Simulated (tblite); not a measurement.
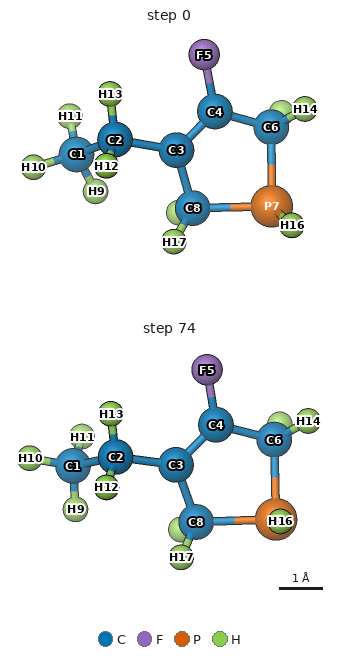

The structure of C6H10FP before (top) and after (bottom) a relaxation, at one scale.

The picture is a ball-and-stick view, seen face on.

All numbers below come from GFN2-xTB geometry optimisation, gas phase in tblite 0.8.0. 

Question: What changed between the two?

Answer: The energy falls by 22.8 kcal/mol in 74 geometry steps. The largest move after the best rigid fit is that of an H atom, 0.52 Å. Largest moves by element: H 0.52 Å, P 0.13 Å, C 0.10 Å, F 0.08 Å. Some distances before and after: C–F 1.416 → 1.352 Å, H–P 1.462 → 1.405 Å, C–C 1.278 → 1.326 Å, C–C 1.453 → 1.495 Å. Bond angles that change, for instance: C–P–H 112.6° → 93.7°, C–P–H 109.8° → 93.8°, H–C–H 115.3° → 108.6°. Among other motions, torsion angles change about C–C by about 30°.
